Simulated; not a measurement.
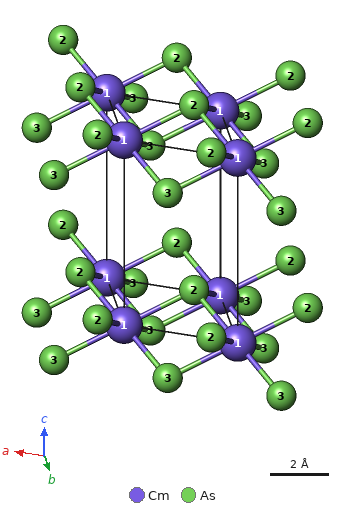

Solid CmAs2 (built on the CdI2 type), before the relaxation. Style: ball-and-stick. Shown: the cell of the calculation, from a free direction.

Case: volume 37.428 Å^3/atom.

Level of theory: DFT PBEsol, scalar-relativistic, plane waves, PAW.

Input
```yaml
crystal:
  lattice:
    - [4.2919690256, 0.0, 0.0]
    - [-2.1459845127, 3.7169542084, 0.0]
    - [0.0, 0.0, 7.038407344]
  atoms:
    - { symbol: Cm, position: [0.0, 0.0, 0.0], spin: 6.77 }
    - { symbol: As, position: [0.3333333333, 0.6666666667, 0.1681271863] }
    - { symbol: As, position: [0.6666666667, 0.3333333333, 0.8318728137] }
basis:
  ecutwfc: 420
  ecutrho_ratio: 4
kpoints:
  mp_grid: { grid: [8, 8, 6] }
hamiltonian:
  xc: pbesol
scf:
  occupations: { method: gaussian, width: 0.05 }
output:
  forces: true
  stress: true
  eigenvalues: true
  populations: true
magnetization:
  spin_polarized: true
relax:
  f_tol: 0.04
  max_steps: 40
  cell: { stress_tol: 0.4, fix: [volume] }
```

> Predict the outcome.

After 2 accepted moves (3 points after the start) the energy has fallen by 4.7 meV per atom. Largest force component: 0.21 eV/Å at the start, 0.024 eV/Å at the end. Pressure: 0.89 GPa at the start and −0.34 GPa at the end. At 1 point the geometry stayed and the basis and grid were re-selected for the new cell (energy shift of less than 0.05 meV per atom at most each time). The largest moves relative to the cell, 0.055 Å, are those of As2 and As3. As2 goes along +c. Cm stays in place. The drawn cell changes at constant volume: a = b 4.292 → 4.317 Å (+0.6 %), c 7.038 → 6.958 Å (−1.1 %). Near-neighbour distances that change, for instance: Cm1–As2 2.746 → 2.777 Å. The space group stays P-3m1 (No. 164). The run may lie on a higher electronic state than the lowest, so the end point isn't shown to be the ground-state structure. The run took about 3 core-minutes on a shared host.

History of the run:

| step | E − E(0), meV/atom | largest force component, eV/Å | pressure, GPa | note |
| --- | --- | --- | --- | --- |
| 0 | 0.00 | 0.2137 | 0.89 |  |
| 1 | -2.77 | 0.1350 | -0.86 |  |
| 2 | -4.75 | 0.0242 | -0.34 |  |
| 3 | -4.75 | 0.0242 | -0.34 | same geometry, new basis |

The structure at the end:

```
Cm As
1.0
     4.31678    0.00000    0.00000
    -2.15839    3.73844    0.00000
     0.00000    0.00000    6.95774
Cm As
1 2
Direct
  0.00000 0.00000 0.00000
  0.33333 0.66667 0.17610
  0.66667 0.33333 0.82390
```

After the run, drawn alike:

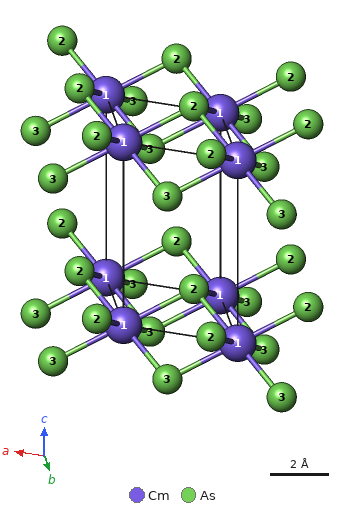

Hardware: 4 threads of Arm Neoverse N1. The machine was shared, and the program was a development build.
